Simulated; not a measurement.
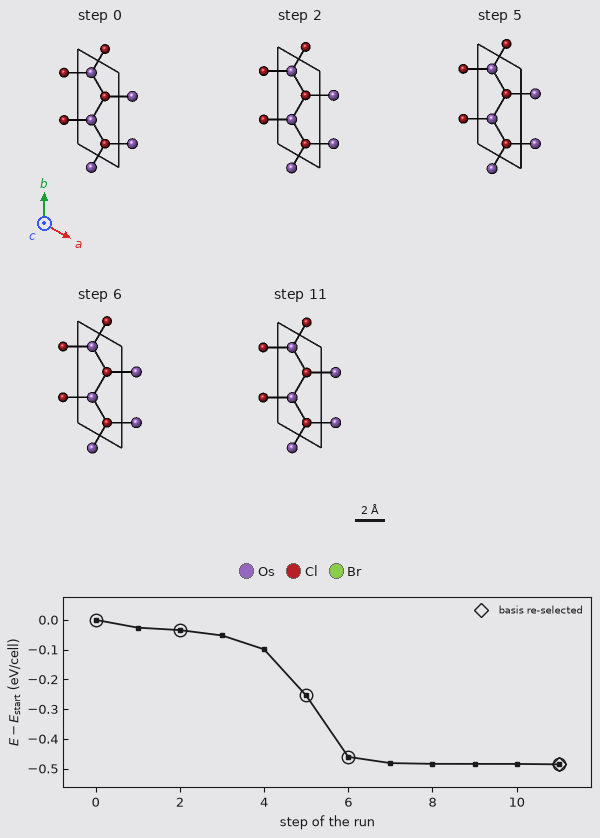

Frames of a relaxation of a slab of composition OsBrCl, marked on the history of the run. Style: ball-and-stick. Shown: the 1 × 2 repeat of the cell, outlined in the plane, without the vacuum, along the c axis.

Theory: DFT, PBE, plane waves, PAW.

The input:
```yaml
crystal:
  lattice:
    - [3.36001614, 0.0, 0.0]
    - [-1.68000807, 2.9098593344, 0.0]
    - [0.0, 0.0, 18.0]
  atoms:
    - { symbol: Os, position: [0.3333333333, 0.6666666667, 0.5] }
    - { symbol: Cl, position: [0.6666666667, 0.3333333333, 0.5911290467] }
    - { symbol: Br, position: [0.6666666667, 0.3333333333, 0.4088709533] }
  periodic: [true, true, false]
kpoints:
  mp_grid: { grid: [12, 12, 1] }
hamiltonian:
  xc: pbe
scf:
  occupations: { method: fermi_dirac, width: 0.02 }
relax:
  f_tol: 0.005
  cell: {}
```

Command:
```bash
dft run input.yaml --threads 4 --pin off --max-ram 5529MiB --backend cpu --events-out ev --progress --plain --runs-dir out
```

What happens along the run?

Over 10 accepted moves (11 points after the start) the energy falls by 0.486 eV per cell of the calculation. The largest force component goes from 0.34 to 0.0014 eV/Å. The SCF was repeated once at an unchanged geometry on a basis and grid sized afresh for the cell, which shifted the energy by 1.4 meV per cell of the calculation at most. The largest move relative to the cell and the layer's centre is that of Os1, 0.21 Å along the normal (−c). By element the largest moves are Os 0.21 Å, Br 0.20 Å, Cl 0.01 Å. In the plane the drawn cell goes a 3.360 → 3.561 Å (+6.0 %), b 6.720 → 7.122 Å (+6.0 %). Near-neighbour distances that change, for instance: Os1–Cl2 2.540 → 2.770 Å, Os1–Br3 2.540 → 2.398 Å. Among the angles between lasting bonds that change: Os1–Br3–Os1 82.8° → 95.9°, Br3–Os1–Br3 82.8° → 95.9°, Cl2–Os1–Br3 80.4° → 73.0°. The program noted that it reset the height of the cell. The run took 27 s on 4 threads of Arm Neoverse V2, with other jobs on the host, peak memory 0.59 GiB. Energy changes below include the shifts from bases selected anew. From step 0 to 2: energy −34.4 meV per cell of the calculation. From step 2 to 5: Br3 moves most (0.13 Å), energy −0.220 eV per cell of the calculation. From step 5 to 6: Br3 moves most (0.09 Å), energy −0.206 eV per cell of the calculation. From step 6 to 11: Cl2 moves most (0.05 Å), energy −25.2 meV per cell of the calculation.
